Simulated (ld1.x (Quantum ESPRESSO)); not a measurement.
# An ultrasoft potential for Se, from input to tests

Task: generate the file, and judge it by its errors in other configurations, its logarithmic derivatives, its ghosts and its cutoff.

The numbers are computed with ld1.x (Quantum ESPRESSO) 7.5 (PBEsol, scalar-relativistic, spin-unpolarised reference atom).

## 1. Settings

The settings as typed:

```json
{
  "element": "selenium (Se, Z = 34)",
  "type": "ultrasoft",
  "frozen core": "[Ar]",
  "valence charge": "16",
  "reference configuration": "3d10 4s2 4p4",
  "partial waves": "4s (bound): rcut 1.20, rcutus 1.50 bohr; 4s channel at -0.75 Ry: rcut 1.20, rcutus 1.50 bohr; 4p (bound): rcut 1.70, rcutus 1.80 bohr; 4p channel at 4.35 Ry: rcut 1.70, rcutus 1.80 bohr; 3d (bound): rcut 0.70, rcutus 0.95 bohr; 3d channel at -3.35 Ry: rcut 0.70, rcutus 0.95 bohr",
  "local potential": "all-electron potential smoothed inside 1.20 bohr (lloc = -1)",
  "core correction": "Bessel-smoothed model core inside 0.55 bohr",
  "augmentation charge": "PSQ, inside the norm-conserving radii"
}
```

An earlier all-electron run gives the scale for the radii.

All-electron outer shells of the reference configuration (PBEsol, scalar-relativistic, ld1.x):

| shell | level (eV) | outermost node (bohr) | outermost maximum (bohr) |
| --- | --- | --- | --- |
| 3s | -213.09 | 0.24 | 0.50 |
| 3p | -152.76 | 0.21 | 0.50 |
| 3d | -53.12 | – | 0.45 |
| 4s | -17.29 | 0.70 | 1.51 |
| 4p | -6.51 | 0.74 | 1.80 |

## 2. Generation

File Se.in:

```
 &input
   title='Se', zed=34., rel=1, dft='PBESOL', iswitch=3,
   config='[Ar] 3d10 4s2 4p4',
   nld=3, rlderiv=1.95, eminld=-6.0, emaxld=5.0, deld=0.02
 /
 &inputp
   pseudotype=3, tm=.true., lloc=-1, rcloc=1.20,
   nlcc=.true., new_core_ps=.true., rcore=0.55,
   which_augfun='PSQ', rmatch_augfun_nc=.true.,
   file_pseudopw='Se.UPF', file_wfcaegen='ae.wfc', file_wfcncgen='nc.wfc', file_beta='beta', file_chi='chi', file_wfcusgen='us.wfc'
 /
6
4S  1  0   2.00   0.00  1.20  1.50  0.0
4S  1  0   0.00  -0.75  1.20  1.50  0.0
4P  2  1   4.00   0.00  1.70  1.80  0.0
4P  2  1   0.00   4.35  1.70  1.80  0.0
3D  3  2  10.00   0.00  0.70  0.95  0.0
3D  3  2   0.00  -3.35  0.70  0.95  0.0
 &test
   configts(1)='3d10 4s2 4p4'
 /
```

Run with:

```bash
$ ld1.x < Se.in > Se.out
```

What the program wrote to Se.out (without the banner and most projector matrices):

```text
     Program LD1 v.7.5
     --------------------------- All-electron run ----------------------------

     Se
     scalar relativistic calculation

     atomic number is 34.00
     dft =PBESOL   lsd =0 sic =0 latt =0  beta=0.20 tr2=1.0E-14
     Exchange-correlation= PBESOL
                           (   1   4  10   8   0   0   0)
     mesh =1211 r(mesh) =  99.34906 a.u. xmin = -7.00 dx = 0.01250
     1 Ry =  13.60569312 eV, c = 137.03599908

     n l     nl                  e(Ry)          e(Ha)          e(eV)
     1 0     1S 1( 2.00)      -918.3905      -459.1953    -12495.3394
     2 0     2S 1( 2.00)      -118.0358       -59.0179     -1605.9587
     2 1     2P 1( 6.00)      -103.8487       -51.9243     -1412.9329
     3 0     3S 1( 2.00)       -15.6618        -7.8309      -213.0903
     3 1     3P 1( 6.00)       -11.2273        -5.6137      -152.7552
     3 2     3D 1(10.00)        -3.9042        -1.9521       -53.1197
     4 0     4S 1( 2.00)        -1.2709        -0.6355       -17.2916
     4 1     4P 1( 4.00)        -0.4785        -0.2392        -6.5101

     final scf error:  7.0E-15 reached in  37 iterations

     Etot =   -4856.606378 Ry,   -2428.303189 Ha,  -66077.495998 eV

     Ekin =    4955.356302 Ry,    2477.678151 Ha,   67421.057163 eV
     Encl =  -11711.959396 Ry,   -5855.979698 Ha, -159349.325415 eV
     Eh   =    2072.227662 Ry,    1036.113831 Ha,   28194.093646 eV
     Exc  =    -172.230946 Ry,     -86.115473 Ha,   -2343.321391 eV

     normalization and overlap integrals

     s(1S/1S) =  1.000000  <r> =   0.0441  <r2> =    0.0026  r(max) =   0.0287
     s(2S/2S) =  1.000000  <r> =   0.1961  <r2> =    0.0453  r(max) =   0.1651
     s(2P/2P) =  1.000000  <r> =   0.1712  <r2> =    0.0359  r(max) =   0.1318
     s(3S/3S) =  1.000000  <r> =   0.5745  <r2> =    0.3801  r(max) =   0.5021
     s(3P/3P) =  1.000000  <r> =   0.5899  <r2> =    0.4084  r(max) =   0.5021
     s(3D/3D) =  1.000000  <r> =   0.6308  <r2> =    0.4982  r(max) =   0.4544
     s(4S/4S) =  1.000000  <r> =   1.7946  <r2> =    3.7050  r(max) =   1.5085
     s(4P/4P) =  1.000000  <r> =   2.2971  <r2> =    6.2421  r(max) =   1.7970

     ------------------------ End of All-electron run ------------------------

     --------------------- Generating US pseudopotential ---------------------

      Generating local potential from pseudized AE potential:
      Matching radius rcloc =   1.2000

      Local pseudo, rcloc= 1.190 Estimated cut-off energy=    17.36 Ry

      Computing core charge for nlcc:

       r > 0.55 : true rho core
      Core charge pseudized with two Bessel functions
      Integrated core pseudo-charge :   9.71
      Wfc-us  4S rcutus= 1.490  Estimated cut-off energy=    19.91 Ry
      Wfc-us  4S rcutus= 1.490  Estimated cut-off energy=    20.65 Ry
      Wfc-us  4P rcutus= 1.820  Estimated cut-off energy=    22.63 Ry
      Wfc-us  4P rcutus= 1.820  Estimated cut-off energy=    38.64 Ry
      Wfc-us  3D rcutus= 0.950  Estimated cut-off energy=   130.34 Ry
      Wfc-us  3D rcutus= 0.950  Estimated cut-off energy=   135.03 Ry

     Q pseudized with Bessel functions
     Expected ecutrho=     817.1360 due to l1=  2   l2=  2

     ------------------- End of pseudopotential generation -------------------

     [... the all-electron block is printed once more ...]


     Computing logarithmic derivative in   1.94918
     Computing logarithmic derivative in   1.94918
     Computing the partial wave expansion
     R is outside the sphere for l=    0 j= 0.00
     R is outside the sphere for l=    0 j= 0.00
     R is outside the sphere for l=    1 j= 0.00
     R is outside the sphere for l=    1 j= 0.00
     R is outside the sphere for l=    2 j= 0.00
     R is outside the sphere for l=    2 j= 0.00

     ---------------------- Testing the pseudopotential ----------------------

     Se
     scalar relativistic calculation

     atomic number is 34.00   valence charge is 16.00
     dft =PBESOL   lsd =0 sic =0 latt =0  beta=0.20 tr2=1.0E-14
     mesh =1211 r(mesh) =  99.34906 xmin = -7.00 dx = 0.01250

     n l     nl             e AE (Ry)        e PS (Ry)    De AE-PS (Ry)
     3 2     3D   1(10.00)       -3.90422       -3.90423        0.00001
     1 0     4S   1( 2.00)       -1.27091       -1.27092        0.00001
     2 1     4P   1( 4.00)       -0.47848       -0.47849        0.00000

     eps = 1.7E-17  iter =  6

     Etot =   -4856.606378 Ry,   -2428.303189 Ha,  -66077.495998 eV
     Etotps =  -292.793348 Ry,    -146.396674 Ha,   -3983.656445 eV

     Ekin =     119.085683 Ry,      59.542842 Ha,    1620.243263 eV
     Encl =    -599.201947 Ry,    -299.600973 Ha,   -8152.557807 eV
     Ehrt =     228.423261 Ry,     114.211631 Ha,    3107.856797 eV
     Ecxc =     -65.498697 Ry,     -32.749348 Ha,    -891.155167 eV
     (Ecc =     -25.648288 Ry,     -12.824144 Ha,    -348.962740 eV)
     Epseu=      24.398350 Ry,      12.199175 Ha,     331.956470 eV

     ---------------------- End of pseudopotential test ----------------------
```

Wall time 2.3 s (1 thread of Neoverse-N1, shared host). (Generation and the later configuration tests together.)

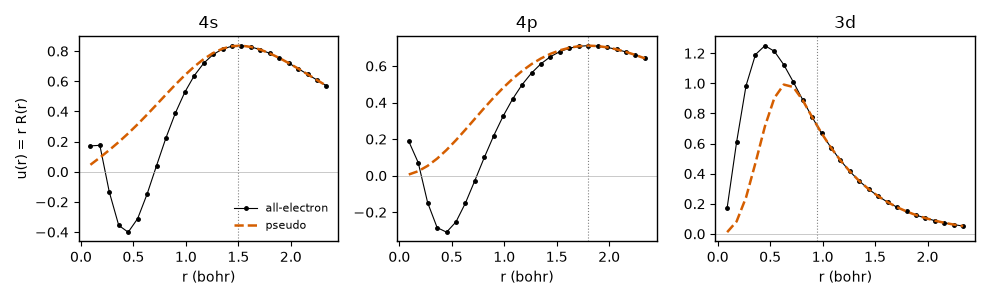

Bound waves of the atom and their pseudo partners (4s, 4p, 3d), with the matching radii dotted. The curves join 26 sampled radii, too few to resolve the innermost nodes.

## 3. Testing the new file in other configurations

File Se.test.in:

```
 &input
   title='Se', zed=34., rel=1, dft='PBESOL', iswitch=2,
   config='[Ar] 3d10 4s2 4p4'
 /
 &test
   file_pseudo='Se.UPF', nconf=8,
   configts(1)='3d10 4s2 4p4',
   configts(2)='3d10 4s2 4p3',
   configts(3)='3d10 4s2 4p2',
   configts(4)='3d10 4s2 4p1',
   configts(5)='3d10 4s0 4p6',
   configts(6)='3d10 4s1 4p4',
   configts(7)='3d10 4s2 4p3.5',
   configts(8)='3d9 4s2 4p4'
 /
```

Run with:

```bash
$ ld1.x < Se.test.in > Se.test.out
```

Se.test.out, the pseudopotential blocks, each with the warnings that came before it:

```text
     ---------------------- Testing the pseudopotential ----------------------

     Se
     scalar relativistic calculation

     atomic number is 34.00   valence charge is 16.00
     dft =PBESOL   lsd =0 sic =0 latt =0  beta=0.20 tr2=1.0E-14
     mesh =1211 r(mesh) =  99.34906 xmin = -7.00 dx = 0.01250

     n l     nl             e AE (Ry)        e PS (Ry)    De AE-PS (Ry)
     3 2     3D   1(10.00)       -3.90422       -3.90423        0.00001
     1 0     4S   1( 2.00)       -1.27091       -1.27092        0.00001
     2 1     4P   1( 4.00)       -0.47848       -0.47849        0.00000

     eps = 1.1E-17  iter =  6

     Etot =   -4856.606378 Ry,   -2428.303189 Ha,  -66077.495998 eV
     Etotps =  -292.793348 Ry,    -146.396674 Ha,   -3983.656445 eV

     Ekin =     119.085683 Ry,      59.542842 Ha,    1620.243263 eV
     Encl =    -599.201947 Ry,    -299.600973 Ha,   -8152.557807 eV
     Ehrt =     228.423261 Ry,     114.211631 Ha,    3107.856797 eV
     Ecxc =     -65.498697 Ry,     -32.749348 Ha,    -891.155167 eV
     (Ecc =     -25.648288 Ry,     -12.824144 Ha,    -348.962740 eV)
     Epseu=      24.398350 Ry,      12.199175 Ha,     331.956469 eV

     ---------------------- End of pseudopotential test ----------------------

     ---------------------- Testing the pseudopotential ----------------------

     Se
     [...]
     n l     nl             e AE (Ry)        e PS (Ry)    De AE-PS (Ry)
     3 2     3D   1(10.00)       -4.67523       -4.67532        0.00009
     1 0     4S   1( 2.00)       -1.97535       -1.97551        0.00016
     2 1     4P   1( 3.00)       -1.13318       -1.13329        0.00011

     eps = 4.3E-15  iter =  9

     Etot =   -4855.808946 Ry,   -2427.904473 Ha,  -66066.646386 eV
     Etotps =  -291.995752 Ry,    -145.997876 Ha,   -3972.804598 eV
     dEtot_ae =       0.797432 Ry
     dEtot_ps =       0.797596 Ry,   Delta E=      -0.000164 Ry

     [...]
     ---------------------- End of pseudopotential test ----------------------

     ---------------------- Testing the pseudopotential ----------------------

     Se
     [...]
     n l     nl             e AE (Ry)        e PS (Ry)    De AE-PS (Ry)
     3 2     3D   1(10.00)       -5.57281       -5.57207       -0.00073
     1 0     4S   1( 2.00)       -2.76859       -2.76920        0.00062
     2 1     4P   1( 2.00)       -1.87353       -1.87411        0.00059

     eps = 2.7E-16  iter =  9

     Etot =   -4854.311980 Ry,   -2427.155990 Ha,  -66046.279128 eV
     Etotps =  -290.498247 Ry,    -145.249124 Ha,   -3952.430006 eV
     dEtot_ae =       2.294398 Ry
     dEtot_ps =       2.295101 Ry,   Delta E=      -0.000703 Ry

     [...]
     ---------------------- End of pseudopotential test ----------------------

     Warning: n=3, l=2 expected 0 nodes, found 1
     ---------------------- Testing the pseudopotential ----------------------

     Se
     [...]
     n l     nl             e AE (Ry)        e PS (Ry)    De AE-PS (Ry)
     3 2     3D   1(10.00)       -6.57481       -6.57140       -0.00341
     1 0     4S   1( 2.00)       -3.62854       -3.63008        0.00154
     2 1     4P   1( 1.00)       -2.67908       -2.68076        0.00168

     eps = 8.5E-16  iter = 12

     Etot =   -4852.040763 Ry,   -2426.020381 Ha,  -66015.377641 eV
     Etotps =  -288.225603 Ry,    -144.112802 Ha,   -3921.509111 eV
     dEtot_ae =       4.565615 Ry
     dEtot_ps =       4.567745 Ry,   Delta E=      -0.002130 Ry

     [...]
     ---------------------- End of pseudopotential test ----------------------

     ---------------------- Testing the pseudopotential ----------------------

     Se
     [...]
     n l     nl             e AE (Ry)        e PS (Ry)    De AE-PS (Ry)
     3 2     3D   1(10.00)       -4.13259       -4.15492        0.02233  !
     1 0     4S   1( 0.00)       -1.38847       -1.38886        0.00039
     2 1     4P   1( 6.00)       -0.56610       -0.56630        0.00021

     eps = 4.9E-15  iter = 13

     Etot =   -4854.990904 Ry,   -2427.495452 Ha,  -66055.516356 eV
     Etotps =  -291.177637 Ry,    -145.588819 Ha,   -3961.673579 eV
     dEtot_ae =       1.615474 Ry
     dEtot_ps =       1.615711 Ry,   Delta E=      -0.000237 Ry

     [...]
     ---------------------- End of pseudopotential test ----------------------

     ---------------------- Testing the pseudopotential ----------------------

     Se
     [...]
     n l     nl             e AE (Ry)        e PS (Ry)    De AE-PS (Ry)
     3 2     3D   1(10.00)       -4.79305       -4.80465        0.01161  !
     1 0     4S   1( 1.00)       -2.03801       -2.03834        0.00033
     2 1     4P   1( 4.00)       -1.18343       -1.18360        0.00017

     eps = 8.1E-15  iter = 10

     Etot =   -4854.960559 Ry,   -2427.480279 Ha,  -66055.103489 eV
     Etotps =  -291.147219 Ry,    -145.573609 Ha,   -3961.259714 eV
     dEtot_ae =       1.645819 Ry
     dEtot_ps =       1.646129 Ry,   Delta E=      -0.000310 Ry

     [...]
     ---------------------- End of pseudopotential test ----------------------

     ---------------------- Testing the pseudopotential ----------------------

     Se
     [...]
     n l     nl             e AE (Ry)        e PS (Ry)    De AE-PS (Ry)
     3 2     3D   1(10.00)       -4.27193       -4.27206        0.00012
     1 0     4S   1( 2.00)       -1.61014       -1.61019        0.00006
     2 1     4P   1( 3.50)       -0.79343       -0.79346        0.00003

     eps = 2.9E-16  iter =  9

     Etot =   -4856.289578 Ry,   -2428.144789 Ha,  -66073.185709 eV
     Etotps =  -292.476491 Ry,    -146.238245 Ha,   -3979.345381 eV
     dEtot_ae =       0.316800 Ry
     dEtot_ps =       0.316857 Ry,   Delta E=      -0.000057 Ry

     [...]
     ---------------------- End of pseudopotential test ----------------------

     ---------------------- Testing the pseudopotential ----------------------

     Se
     [...]
     n l     nl             e AE (Ry)        e PS (Ry)    De AE-PS (Ry)
     3 2     3D   1( 9.00)       -5.56116       -5.63271        0.07155  !
     1 0     4S   1( 2.00)       -2.17689       -2.19281        0.01592  !
     2 1     4P   1( 4.00)       -1.26855       -1.26747       -0.00108

     eps = 5.2E-15  iter = 16

     Etot =   -4851.896025 Ry,   -2425.948012 Ha,  -66013.408376 eV
     Etotps =  -288.043765 Ry,    -144.021882 Ha,   -3919.035067 eV
     dEtot_ae =       4.710353 Ry
     dEtot_ps =       4.749584 Ry,   Delta E=      -0.039230 Ry

     [...]
     ---------------------- End of pseudopotential test ----------------------
```

The tests as a table, with energies relative to 3d10 4s2 4p4. A star marks tests that logged a warning.

```csv
valence configuration,charge,ΔE all-electron (eV),error AE − PS (meV)
3d10 4s2 4p3,+1,10.850,-2.2
3d10 4s2 4p2,+2,31.217,-9.6
3d10 4s2 4p1 *,+3,62.118,-29
3d10 4s0 4p6,0,21.980,-3.2
3d10 4s1 4p4,+1,22.393,-4.2
3d10 4s2 4p3.5,+0.5,4.310,-0.8
3d9 4s2 4p4,+1,64.088,-534
```

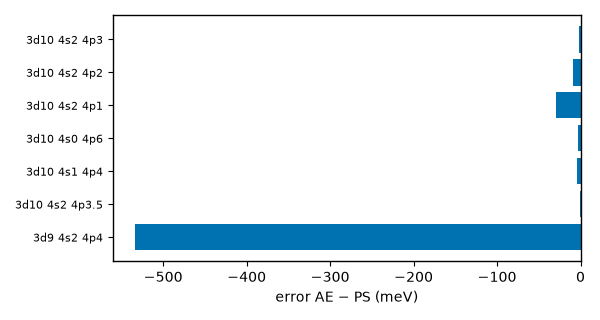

Error of the potential in each test configuration.

## 4. Logarithmic derivatives

Taken from the files of the generation run. The phase is arctan(r·u′/u) with u = r·R, unwrapped, with energies in Ry. A pole is an energy at which the radial function vanishes at the test radius. The pseudo phase is shifted by a multiple of π to meet the all-electron one at the reference energy. Levels narrower than the energy grid can be missing from the poles. The last column is the largest difference on the grid between −1 and +1 Ry.

| channel | radius (bohr) | reference (Ry) | poles AE | poles PS | window around the reference with phases within 0.05 rad (Ry) | largest difference near zero (rad) |
| --- | --- | --- | --- | --- | --- | --- |
| s | 1.95 | -1.27 | 1.17 | 0.17, 1.18 | below 0.2 | 3.141 |
| p | 1.95 | -0.48 | 2.83 | 2.83 | the whole range | 0.000 |
| d | 1.95 | -3.90 | -3.85 | -3.85 | the whole range | 0.002 |

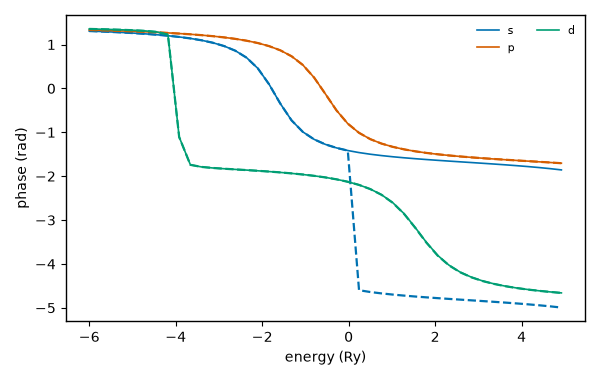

Phases by channel: all-electron solid, pseudo dashed.

## 5. Plane-wave convergence, by spherical Bessel functions

This step uses the generator's waves and projectors in a separate script. Basis: spherical Bessel functions vanishing at 20 bohr, q² up to the cutoff; potential fixed at the reference.

All-electron valence levels (Ry): 4s -1.2709, 4p -0.4785, 3d -3.9042. The lowest levels of each channel (Ry) by cutoff; the last column sums, over occupied levels, occupation times the distance from the level at 400 Ry. A positive value at high cutoff is not a bound level.

```
cutoff (Ry)     s #1     p #1     d #1    f #1  Σ f·Δε (mRy)
          8  -1.2429  -0.4669   0.0661  0.1161       39805.5
         25  -1.2706  -0.4784  -0.0347  0.1161       38696.1
         50  -1.2709  -0.4785  -2.2495  0.1161       16547.8
        100  -1.2709  -0.4785  -3.8826  0.1161         216.1
        180  -1.2710  -0.4785  -3.9036  0.1161           6.6
        300  -1.2710  -0.4785  -3.9042  0.1161           0.3
        400  -1.2710  -0.4785  -3.9042  0.1161           0.0
```

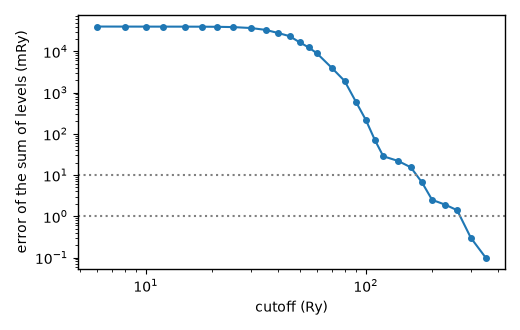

Occupation-weighted error of the valence levels against the cutoff; the dotted lines mark 10 and 1 mRy.

The sum stays within 10 mRy from 180 Ry and within 1 mRy from 300 Ry. The sum leaves out empty levels, which can need more. Ghost test: no level below the all-electron spectrum of its channel (s, p, d, f tested).

## 6. What came out

```
                                                quantity                      value
               cutoffs for 10 and 1 mRy, occupied levels          180 Ry and 300 Ry
                                            bound ghosts                 none found
                            largest test error (AE − PS)  -534 meV, for 3d9 4s2 4p4
largest phase difference near zero energy, channels read                  3.141 rad
         lowest eigenvalue of the overlap (Bessel basis)                  0.402 (s)
               density cutoff estimated by the generator                     817 Ry
```

In words: The worst unpolarised test, 3d9 4s2 4p4, is off by 534 meV on 64.1 eV; by total energies transferability rates as poor. That test lies far up in energy; among those under 40 eV, nearer to bonding, the largest error is 9.6 meV. The potential is very hard: the looser tolerance needs 180 Ry. The slowest occupied level is 3d: taken alone it needs 180 Ry to come within 1 mRy, against 18 Ry for 4s. No bound ghost shows below the valence levels. Of the channels read, s scatters worst near zero energy, by up to 3.14 rad. A step near π is an extra or missing state, not a misfit of shape. The pseudo curves have a pole with no partner nearby in the atom's: s at 0.17 Ry. At positive energy that is a spurious or a displaced resonance. These are tests on the free atom; a crystal test is still owed.
